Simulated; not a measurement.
# Molecular dynamics of HfNH₃Cl₃F (part 1 of 3)

The run: molecular dynamics of HfNH₃Cl₃F. Method and program: RKS PBE/def2-SVP.

It belongs to a series of runs on one base structure; here: dynamics from the highest image of the converged band.

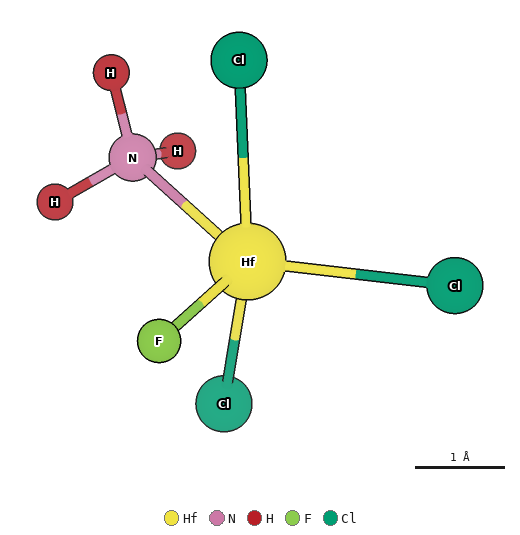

*The structure as given in the input (ball-and-stick view, seen at a tilt). Sticks mark near contacts.*

Bond lengths as drawn: Cl–Hf 2.36 to 2.43 Å, F–Hf 1.91 Å, Hf–N 2.39 Å and H–N 1.03 Å.

## Input file
```yaml
crystal:
  periodic: [false, false, false]
  atoms:
    - { symbol: Hf, position_ang: [0.228611, 0.576147, 0.021359] }
    - { symbol: "N", position_ang: [0.082282, 0.193428, 2.374584] }
    - { symbol: H, position_ang: [-0.889518, 0.003582, 2.663487] }
    - { symbol: H, position_ang: [0.61198, -0.644269, 2.661328] }
    - { symbol: F, position_ang: [1.907117, 0.165302, -0.780749] }
    - { symbol: Cl, position_ang: [-1.351753, 1.3804, -1.53574] }
    - { symbol: Cl, position_ang: [-0.677244, -1.659431, 0.197917] }
    - { symbol: Cl, position_ang: [0.769693, 2.735959, 0.98306] }
    - { symbol: H, position_ang: [0.426036, 1.001981, 2.916851] }
basis:
  gaussian: { orbitals: def2-SVP }
hamiltonian:
  xc: pbe
md:
  timestep: 0.5
  n_steps: 200
  ensemble: nve
  temperature: 100.0
  initial_velocities: maxwell_boltzmann
  seed: 11750
```

Launched with:
```bash
dft run input.yaml --threads 4 --pin off --max-ram 5120MiB --backend cpu --events-out ev --progress --plain --runs-dir out
```

## The program's output
```
Engine: dft, aarch64-unknown-linux-gnu
Functional definition: PBE
  parameter kappa = 0.804
  parameter beta = 0.06672455060314922
  exchange = pbe_x(kappa = kappa, mu = beta*pi^2/3)
  correlation = pbe_c(beta = beta)
1393 factors; their error is unknown
mean field evaluation 1: about -43098.4163 eV, gradient 6.4e1 eV
mean field evaluation 2: about -43053.4340 eV, gradient 1.7e2 eV
mean field evaluation 4: about -43105.7892 eV, gradient 1.4e1 eV
mean field evaluation 8: about -43106.1100 eV, gradient 1.1e-1 eV
mean field evaluation 16: about -43105.9981 eV, gradient 1.3e-3 eV
mean field -43105.99814553 eV, -1584.1162135534 hartree, gradient 5.4e-5 eV, S^2 0.000000; 0 other end points of the search recorded, 0 dependent functions left out
the calculation of the forces begins
reference -43105.99822400 eV, -1584.1162164371 hartree; 41, 41 occupied and 88, 88 virtual orbitals, 1393 factors
md step     0: t =     0.00 fs  T =   100.0 K  F+E_penalty+E_count = -43105.99814553 eV  E_kin = 0.090482 eV  conserved = -43105.90766353 eV  (29 SCF iters)
these checks for a lower state are left out or cut short: starts, cluster_reference, orbital_swaps, neighbouring_geometries, increment
1393 factors; their error is unknown
mean field -43105.99510158 eV, -1584.1161016903 hartree, gradient 1.3e-5 eV, S^2 0.000000; 0 other end points of the search recorded, 0 dependent functions left out
the calculation of the forces begins
reference -43105.99518001 eV, -1584.1161045726 hartree; 41, 41 occupied and 88, 88 virtual orbitals, 1393 factors
md step     1: t =     0.50 fs  T =    96.7 K  F+E_penalty+E_count = -43105.99510158 eV  E_kin = 0.087520 eV  conserved = -43105.90758133 eV  (31 SCF iters)
[... from here on the SCF iterations and repeated set-up lines of each step are left out, up to the last step ...]
md step     2: t =     1.00 fs  T =    88.6 K  F+E_penalty+E_count = -43105.98760627 eV  E_kin = 0.080210 eV  conserved = -43105.90739662 eV  (32 SCF iters)
md step     3: t =     1.50 fs  T =    78.8 K  F+E_penalty+E_count = -43105.97851866 eV  E_kin = 0.071334 eV  conserved = -43105.90718462 eV  (31 SCF iters)
md step     4: t =     2.00 fs  T =    70.9 K  F+E_penalty+E_count = -43105.97113748 eV  E_kin = 0.064109 eV  conserved = -43105.90702815 eV  (31 SCF iters)
md step     5: t =     2.50 fs  T =    67.3 K  F+E_penalty+E_count = -43105.96790763 eV  E_kin = 0.060922 eV  conserved = -43105.90698532 eV  (31 SCF iters)
md step     6: t =     3.00 fs  T =    69.0 K  F+E_penalty+E_count = -43105.96950411 eV  E_kin = 0.062435 eV  conserved = -43105.90706872 eV  (31 SCF iters)
md step     7: t =     3.50 fs  T =    74.5 K  F+E_penalty+E_count = -43105.97463257 eV  E_kin = 0.067391 eV  conserved = -43105.90724188 eV  (31 SCF iters)
md step     8: t =     4.00 fs  T =    80.9 K  F+E_penalty+E_count = -43105.98059347 eV  E_kin = 0.073157 eV  conserved = -43105.90743656 eV  (32 SCF iters)
md step     9: t =     4.50 fs  T =    84.9 K  F+E_penalty+E_count = -43105.98435347 eV  E_kin = 0.076775 eV  conserved = -43105.90757812 eV  (31 SCF iters)
md step    10: t =     5.00 fs  T =    84.1 K  F+E_penalty+E_count = -43105.98372340 eV  E_kin = 0.076114 eV  conserved = -43105.90760983 eV  (31 SCF iters)
md step    11: t =     5.50 fs  T =    78.2 K  F+E_penalty+E_count = -43105.97824872 eV  E_kin = 0.070736 eV  conserved = -43105.90751233 eV  (31 SCF iters)
md step    12: t =     6.00 fs  T =    68.7 K  F+E_penalty+E_count = -43105.96949685 eV  E_kin = 0.062181 eV  conserved = -43105.90731625 eV  (31 SCF iters)
md step    13: t =     6.50 fs  T =    59.1 K  F+E_penalty+E_count = -43105.96055290 eV  E_kin = 0.053453 eV  conserved = -43105.90710001 eV  (31 SCF iters)
md step    14: t =     7.00 fs  T =    52.9 K  F+E_penalty+E_count = -43105.95478555 eV  E_kin = 0.047824 eV  conserved = -43105.90696185 eV  (31 SCF iters)
md step    15: t =     7.50 fs  T =    52.3 K  F+E_penalty+E_count = -43105.95433059 eV  E_kin = 0.047359 eV  conserved = -43105.90697166 eV  (31 SCF iters)
md step    16: t =     8.00 fs  T =    57.4 K  F+E_penalty+E_count = -43105.95903022 eV  E_kin = 0.051901 eV  conserved = -43105.90712916 eV  (31 SCF iters)
md step    17: t =     8.50 fs  T =    65.3 K  F+E_penalty+E_count = -43105.96644338 eV  E_kin = 0.059082 eV  conserved = -43105.90736123 eV  (31 SCF iters)
md step    18: t =     9.00 fs  T =    72.3 K  F+E_penalty+E_count = -43105.97296334 eV  E_kin = 0.065401 eV  conserved = -43105.90756203 eV  (50 SCF iters)
md step    19: t =     9.50 fs  T =    74.9 K  F+E_penalty+E_count = -43105.97544887 eV  E_kin = 0.067803 eV  conserved = -43105.90764594 eV  (31 SCF iters)
md step    20: t =    10.00 fs  T =    71.8 K  F+E_penalty+E_count = -43105.97255679 eV  E_kin = 0.064973 eV  conserved = -43105.90758389 eV  (32 SCF iters)
md step    21: t =    10.50 fs  T =    63.9 K  F+E_penalty+E_count = -43105.96521042 eV  E_kin = 0.057801 eV  conserved = -43105.90740927 eV  (31 SCF iters)
md step    22: t =    11.00 fs  T =    54.0 K  F+E_penalty+E_count = -43105.95609614 eV  E_kin = 0.048898 eV  conserved = -43105.90719861 eV  (32 SCF iters)
md step    23: t =    11.50 fs  T =    45.8 K  F+E_penalty+E_count = -43105.94847875 eV  E_kin = 0.041441 eV  conserved = -43105.90703808 eV  (32 SCF iters)
md step    24: t =    12.00 fs  T =    41.9 K  F+E_penalty+E_count = -43105.94485900 eV  E_kin = 0.037871 eV  conserved = -43105.90698818 eV  (31 SCF iters)
md step    25: t =    12.50 fs  T =    43.1 K  F+E_penalty+E_count = -43105.94602364 eV  E_kin = 0.038962 eV  conserved = -43105.90706139 eV  (32 SCF iters)
md step    26: t =    13.00 fs  T =    48.2 K  F+E_penalty+E_count = -43105.95083817 eV  E_kin = 0.043616 eV  conserved = -43105.90722226 eV  (31 SCF iters)
md step    27: t =    13.50 fs  T =    54.6 K  F+E_penalty+E_count = -43105.95679066 eV  E_kin = 0.049384 eV  conserved = -43105.90740637 eV  (31 SCF iters)
md step    28: t =    14.00 fs  T =    59.1 K  F+E_penalty+E_count = -43105.96100115 eV  E_kin = 0.053456 eV  conserved = -43105.90754533 eV  (32 SCF iters)
md step    29: t =    14.50 fs  T =    59.4 K  F+E_penalty+E_count = -43105.96130720 eV  E_kin = 0.053720 eV  conserved = -43105.90758699 eV  (31 SCF iters)
md step    30: t =    15.00 fs  T =    54.8 K  F+E_penalty+E_count = -43105.95709076 eV  E_kin = 0.049581 eV  conserved = -43105.90751024 eV  (32 SCF iters)
md step    31: t =    15.50 fs  T =    46.7 K  F+E_penalty+E_count = -43105.94959937 eV  E_kin = 0.042264 eV  conserved = -43105.90733580 eV  (32 SCF iters)
md step    32: t =    16.00 fs  T =    38.1 K  F+E_penalty+E_count = -43105.94159532 eV  E_kin = 0.034467 eV  conserved = -43105.90712807 eV  (32 SCF iters)
md step    33: t =    16.50 fs  T =    32.4 K  F+E_penalty+E_count = -43105.93632944 eV  E_kin = 0.029353 eV  conserved = -43105.90697678 eV  (32 SCF iters)
md step    34: t =    17.00 fs  T =    32.3 K  F+E_penalty+E_count = -43105.93614831 eV  E_kin = 0.029192 eV  conserved = -43105.90695636 eV  (32 SCF iters)
md step    35: t =    17.50 fs  T =    37.9 K  F+E_penalty+E_count = -43105.94135971 eV  E_kin = 0.034276 eV  conserved = -43105.90708342 eV  (31 SCF iters)
md step    36: t =    18.00 fs  T =    47.2 K  F+E_penalty+E_count = -43105.94999081 eV  E_kin = 0.042688 eV  conserved = -43105.90730286 eV  (31 SCF iters)
md step    37: t =    18.50 fs  T =    56.5 K  F+E_penalty+E_count = -43105.95863783 eV  E_kin = 0.051122 eV  conserved = -43105.90751562 eV  (31 SCF iters)
md step    38: t =    19.00 fs  T =    62.3 K  F+E_penalty+E_count = -43105.96398988 eV  E_kin = 0.056361 eV  conserved = -43105.90762913 eV  (31 SCF iters)
md step    39: t =    19.50 fs  T =    62.6 K  F+E_penalty+E_count = -43105.96426241 eV  E_kin = 0.056663 eV  conserved = -43105.90759961 eV  (31 SCF iters)
md step    40: t =    20.00 fs  T =    58.0 K  F+E_penalty+E_count = -43105.95988668 eV  E_kin = 0.052440 eV  conserved = -43105.90744717 eV  (31 SCF iters)
md step    41: t =    20.50 fs  T =    50.8 K  F+E_penalty+E_count = -43105.95320962 eV  E_kin = 0.045967 eV  conserved = -43105.90724248 eV  (32 SCF iters)
md step    42: t =    21.00 fs  T =    44.6 K  F+E_penalty+E_count = -43105.94740403 eV  E_kin = 0.040331 eV  conserved = -43105.90707351 eV  (31 SCF iters)
md step    43: t =    21.50 fs  T =    42.1 K  F+E_penalty+E_count = -43105.94510256 eV  E_kin = 0.038096 eV  conserved = -43105.90700696 eV  (31 SCF iters)
md step    44: t =    22.00 fs  T =    44.5 K  F+E_penalty+E_count = -43105.94735393 eV  E_kin = 0.040292 eV  conserved = -43105.90706194 eV  (31 SCF iters)
md step    45: t =    22.50 fs  T =    51.0 K  F+E_penalty+E_count = -43105.95330959 eV  E_kin = 0.046101 eV  conserved = -43105.90720822 eV  (31 SCF iters)
md step    46: t =    23.00 fs  T =    58.9 K  F+E_penalty+E_count = -43105.96067939 eV  E_kin = 0.053294 eV  conserved = -43105.90738569 eV  (31 SCF iters)
md step    47: t =    23.50 fs  T =    65.4 K  F+E_penalty+E_count = -43105.96667005 eV  E_kin = 0.059140 eV  conserved = -43105.90752959 eV  (31 SCF iters)
md step    48: t =    24.00 fs  T =    67.9 K  F+E_penalty+E_count = -43105.96901468 eV  E_kin = 0.061425 eV  conserved = -43105.90758944 eV  (31 SCF iters)
md step    49: t =    24.50 fs  T =    65.5 K  F+E_penalty+E_count = -43105.96678104 eV  E_kin = 0.059240 eV  conserved = -43105.90754064 eV  (31 SCF iters)
md step    50: t =    25.00 fs  T =    59.0 K  F+E_penalty+E_count = -43105.96075575 eV  E_kin = 0.053362 eV  conserved = -43105.90739372 eV  (50 SCF iters)
md step    51: t =    25.50 fs  T =    50.9 K  F+E_penalty+E_count = -43105.95325975 eV  E_kin = 0.046061 eV  conserved = -43105.90719851 eV  (32 SCF iters)
md step    52: t =    26.00 fs  T =    44.6 K  F+E_penalty+E_count = -43105.94734505 eV  E_kin = 0.040311 eV  conserved = -43105.90703441 eV  (32 SCF iters)
md step    53: t =    26.50 fs  T =    42.6 K  F+E_penalty+E_count = -43105.94555401 eV  E_kin = 0.038575 eV  conserved = -43105.90697856 eV  (31 SCF iters)
md step    54: t =    27.00 fs  T =    46.1 K  F+E_penalty+E_count = -43105.94874004 eV  E_kin = 0.041676 eV  conserved = -43105.90706394 eV  (31 SCF iters)
md step    55: t =    27.50 fs  T =    53.4 K  F+E_penalty+E_count = -43105.95557736 eV  E_kin = 0.048322 eV  conserved = -43105.90725558 eV  (31 SCF iters)
md step    56: t =    28.00 fs  T =    61.5 K  F+E_penalty+E_count = -43105.96310547 eV  E_kin = 0.055640 eV  conserved = -43105.90746522 eV  (31 SCF iters)
md step    57: t =    28.50 fs  T =    66.8 K  F+E_penalty+E_count = -43105.96808358 eV  E_kin = 0.060487 eV  conserved = -43105.90759643 eV  (31 SCF iters)
md step    58: t =    29.00 fs  T =    67.3 K  F+E_penalty+E_count = -43105.96847339 eV  E_kin = 0.060881 eV  conserved = -43105.90759204 eV  (31 SCF iters)
md step    59: t =    29.50 fs  T =    62.8 K  F+E_penalty+E_count = -43105.96432393 eV  E_kin = 0.056864 eV  conserved = -43105.90745954 eV  (31 SCF iters)
md step    60: t =    30.00 fs  T =    55.7 K  F+E_penalty+E_count = -43105.95766445 eV  E_kin = 0.050400 eV  conserved = -43105.90726451 eV  (31 SCF iters)
md step    61: t =    30.50 fs  T =    49.1 K  F+E_penalty+E_count = -43105.95150125 eV  E_kin = 0.044404 eV  conserved = -43105.90709686 eV  (31 SCF iters)
md step    62: t =    31.00 fs  T =    45.8 K  F+E_penalty+E_count = -43105.94843227 eV  E_kin = 0.041405 eV  conserved = -43105.90702736 eV  (31 SCF iters)
md step    63: t =    31.50 fs  T =    46.9 K  F+E_penalty+E_count = -43105.94954971 eV  E_kin = 0.042473 eV  conserved = -43105.90707635 eV  (31 SCF iters)
md step    64: t =    32.00 fs  T =    51.8 K  F+E_penalty+E_count = -43105.95410702 eV  E_kin = 0.046895 eV  conserved = -43105.90721232 eV  (31 SCF iters)
md step    65: t =    32.50 fs  T =    58.1 K  F+E_penalty+E_count = -43105.95998655 eV  E_kin = 0.052611 eV  conserved = -43105.90737533 eV  (32 SCF iters)
md step    66: t =    33.00 fs  T =    63.1 K  F+E_penalty+E_count = -43105.96462663 eV  E_kin = 0.057121 eV  conserved = -43105.90750543 eV  (32 SCF iters)
md step    67: t =    33.50 fs  T =    64.6 K  F+E_penalty+E_count = -43105.96597431 eV  E_kin = 0.058414 eV  conserved = -43105.90756022 eV  (32 SCF iters)
md step    68: t =    34.00 fs  T =    61.5 K  F+E_penalty+E_count = -43105.96317311 eV  E_kin = 0.055652 eV  conserved = -43105.90752118 eV  (31 SCF iters)
md step    69: t =    34.50 fs  T =    54.7 K  F+E_penalty+E_count = -43105.95686165 eV  E_kin = 0.049465 eV  conserved = -43105.90739680 eV  (31 SCF iters)
md step    70: t =    35.00 fs  T =    46.2 K  F+E_penalty+E_count = -43105.94902423 eV  E_kin = 0.041799 eV  conserved = -43105.90722548 eV  (31 SCF iters)
md step    71: t =    35.50 fs  T =    39.0 K  F+E_penalty+E_count = -43105.94236256 eV  E_kin = 0.035291 eV  conserved = -43105.90707155 eV  (31 SCF iters)
md step    72: t =    36.00 fs  T =    35.7 K  F+E_penalty+E_count = -43105.93928233 eV  E_kin = 0.032279 eV  conserved = -43105.90700303 eV  (31 SCF iters)
md step    73: t =    36.50 fs  T =    37.3 K  F+E_penalty+E_count = -43105.94083913 eV  E_kin = 0.033780 eV  conserved = -43105.90705901 eV  (31 SCF iters)
md step    74: t =    37.00 fs  T =    43.0 K  F+E_penalty+E_count = -43105.94615679 eV  E_kin = 0.038935 eV  conserved = -43105.90722172 eV  (31 SCF iters)
md step    75: t =    37.50 fs  T =    50.1 K  F+E_penalty+E_count = -43105.95271782 eV  E_kin = 0.045299 eV  conserved = -43105.90741882 eV  (31 SCF iters)
md step    76: t =    38.00 fs  T =    55.2 K  F+E_penalty+E_count = -43105.95748223 eV  E_kin = 0.049925 eV  conserved = -43105.90755757 eV  (31 SCF iters)
md step    77: t =    38.50 fs  T =    56.1 K  F+E_penalty+E_count = -43105.95831126 eV  E_kin = 0.050739 eV  conserved = -43105.90757203 eV  (31 SCF iters)
md step    78: t =    39.00 fs  T =    52.5 K  F+E_penalty+E_count = -43105.95497642 eV  E_kin = 0.047519 eV  conserved = -43105.90745728 eV  (31 SCF iters)
md step    79: t =    39.50 fs  T =    46.4 K  F+E_penalty+E_count = -43105.94923596 eV  E_kin = 0.041964 eV  conserved = -43105.90727165 eV  (31 SCF iters)
md step    80: t =    40.00 fs  T =    40.7 K  F+E_penalty+E_count = -43105.94394411 eV  E_kin = 0.036839 eV  conserved = -43105.90710536 eV  (31 SCF iters)
md step    81: t =    40.50 fs  T =    38.3 K  F+E_penalty+E_count = -43105.94166895 eV  E_kin = 0.034636 eV  conserved = -43105.90703269 eV  (31 SCF iters)
md step    82: t =    41.00 fs  T =    40.3 K  F+E_penalty+E_count = -43105.94354693 eV  E_kin = 0.036471 eV  conserved = -43105.90707581 eV  (31 SCF iters)
md step    83: t =    41.50 fs  T =    46.1 K  F+E_penalty+E_count = -43105.94892081 eV  E_kin = 0.041718 eV  conserved = -43105.90720253 eV  (50 SCF iters)
md step    84: t =    42.00 fs  T =    53.6 K  F+E_penalty+E_count = -43105.95580951 eV  E_kin = 0.048456 eV  conserved = -43105.90735377 eV  (31 SCF iters)
md step    85: t =    42.50 fs  T =    60.1 K  F+E_penalty+E_count = -43105.96181963 eV  E_kin = 0.054346 eV  conserved = -43105.90747405 eV  (32 SCF iters)
md step    86: t =    43.00 fs  T =    63.5 K  F+E_penalty+E_count = -43105.96502718 eV  E_kin = 0.057499 eV  conserved = -43105.90752844 eV  (31 SCF iters)
md step    87: t =    43.50 fs  T =    63.1 K  F+E_penalty+E_count = -43105.96455491 eV  E_kin = 0.057051 eV  conserved = -43105.90750390 eV  (31 SCF iters)
md step    88: t =    44.00 fs  T =    59.0 K  F+E_penalty+E_count = -43105.96079522 eV  E_kin = 0.053388 eV  conserved = -43105.90740678 eV  (31 SCF iters)
md step    89: t =    44.50 fs  T =    53.1 K  F+E_penalty+E_count = -43105.95529997 eV  E_kin = 0.048036 eV  conserved = -43105.90726424 eV  (31 SCF iters)
md step    90: t =    45.00 fs  T =    47.7 K  F+E_penalty+E_count = -43105.95032736 eV  E_kin = 0.043203 eV  conserved = -43105.90712461 eV  (31 SCF iters)
md step    91: t =    45.50 fs  T =    45.3 K  F+E_penalty+E_count = -43105.94806448 eV  E_kin = 0.041018 eV  conserved = -43105.90704669 eV  (31 SCF iters)
md step    92: t =    46.00 fs  T =    47.1 K  F+E_penalty+E_count = -43105.94971250 eV  E_kin = 0.042638 eV  conserved = -43105.90707407 eV  (31 SCF iters)
md step    93: t =    46.50 fs  T =    52.6 K  F+E_penalty+E_count = -43105.95483250 eV  E_kin = 0.047626 eV  conserved = -43105.90720624 eV  (31 SCF iters)
md step    94: t =    47.00 fs  T =    59.7 K  F+E_penalty+E_count = -43105.96137713 eV  E_kin = 0.053988 eV  conserved = -43105.90738925 eV  (31 SCF iters)
md step    95: t =    47.50 fs  T =    65.2 K  F+E_penalty+E_count = -43105.96653849 eV  E_kin = 0.059002 eV  conserved = -43105.90753630 eV  (31 SCF iters)
md step    96: t =    48.00 fs  T =    66.9 K  F+E_penalty+E_count = -43105.96807617 eV  E_kin = 0.060503 eV  conserved = -43105.90757298 eV  (32 SCF iters)
md step    97: t =    48.50 fs  T =    64.1 K  F+E_penalty+E_count = -43105.96544787 eV  E_kin = 0.057969 eV  conserved = -43105.90747886 eV  (30 SCF iters)
md step    98: t =    49.00 fs  T =    58.4 K  F+E_penalty+E_count = -43105.96011298 eV  E_kin = 0.052812 eV  conserved = -43105.90730141 eV  (31 SCF iters)
md step    99: t =    49.50 fs  T =    52.7 K  F+E_penalty+E_count = -43105.95480472 eV  E_kin = 0.047674 eV  conserved = -43105.90713089 eV  (31 SCF iters)
md step   100: t =    50.00 fs  T =    49.9 K  F+E_penalty+E_count = -43105.95215477 eV  E_kin = 0.045106 eV  conserved = -43105.90704910 eV  (31 SCF iters)
md step   101: t =    50.50 fs  T =    51.2 K  F+E_penalty+E_count = -43105.95344131 eV  E_kin = 0.046356 eV  conserved = -43105.90708508 eV  (31 SCF iters)
md step   102: t =    51.00 fs  T =    56.3 K  F+E_penalty+E_count = -43105.95812514 eV  E_kin = 0.050918 eV  conserved = -43105.90720762 eV  (31 SCF iters)
md step   103: t =    51.50 fs  T =    62.9 K  F+E_penalty+E_count = -43105.96429981 eV  E_kin = 0.056946 eV  conserved = -43105.90735426 eV  (31 SCF iters)
md step   104: t =    52.00 fs  T =    68.7 K  F+E_penalty+E_count = -43105.96964290 eV  E_kin = 0.062175 eV  conserved = -43105.90746761 eV  (32 SCF iters)
md step   105: t =    52.50 fs  T =    71.6 K  F+E_penalty+E_count = -43105.97231944 eV  E_kin = 0.064803 eV  conserved = -43105.90751622 eV  (31 SCF iters)
md step   106: t =    53.00 fs  T =    70.8 K  F+E_penalty+E_count = -43105.97151429 eV  E_kin = 0.064022 eV  conserved = -43105.90749251 eV  (31 SCF iters)
```

Timing: the PBE/def2-SVP dynamics run behind this (9 atoms in its input) took 5.3 min of wall time on 4 threads of Arm Neoverse V2, with a peak memory of 0.21 GiB. The host was shared, so the time is rough. The program was a development build.
